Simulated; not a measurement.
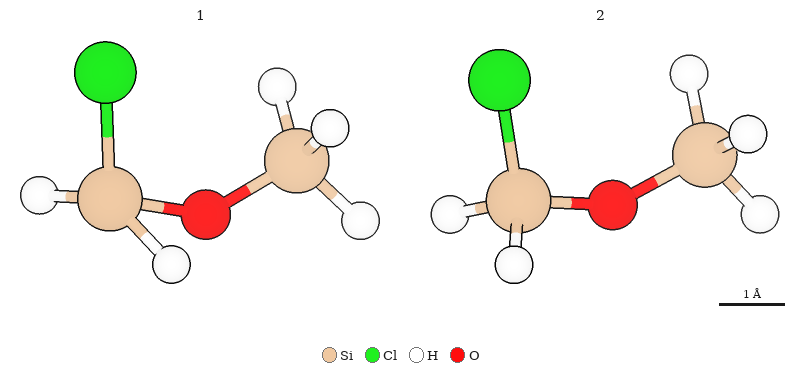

Two geometries of Si₂H₅OCl (started from a transition state, displaced along its imaginary mode), drawn at one scale. One is the start of a relaxation, the other its converged end. A ball-and-stick model, seen at a tilt.

All numbers below come from an electronic-structure code, RKS PBE0-D4/def2-TZVP. (force threshold 0.005 eV/Å; at most 200 steps)

### Which geometry has the lower energy?

Structure 2 is the relaxed one. The energy falls by 2.505 eV in 13 accepted moves (16 points after the start). The largest force component goes from 3.4 to 0.0011 eV/Å. The line search rejected the trial steps at points 10, 14, 15 of the run, counted from 0. The forces were under the threshold at step 12 (counted from 0), but the run went on from there. The largest move after the best rigid fit is that of an H atom, 1.04 Å. By element the largest moves are H 1.04 Å, O 0.18 Å, Si 0.18 Å, Cl 0.15 Å. Among the contacts that change: O–Si 1.680 → 1.619 Å, Cl–Si 2.094 → 2.054 Å, H–Si 1.511 → 1.477 Å. Among the angles between lasting bonds that change: H–Si–O 59.1° → 109.9°, H–Si–H 136.2° → 112.1°, Cl–Si–H 122.5° → 107.5°.

The PBE0-D4/def2-TZVP run behind this (9 atoms in its input) needed 18 s (wall time) on 4 threads of AMD EPYC 9R45. Launch command: `dft run in.yaml --threads 4 --pin off --events-out ev --progress --plain --max-ram 9574MiB`. The host was shared, so the time is rough. The program was a development build.
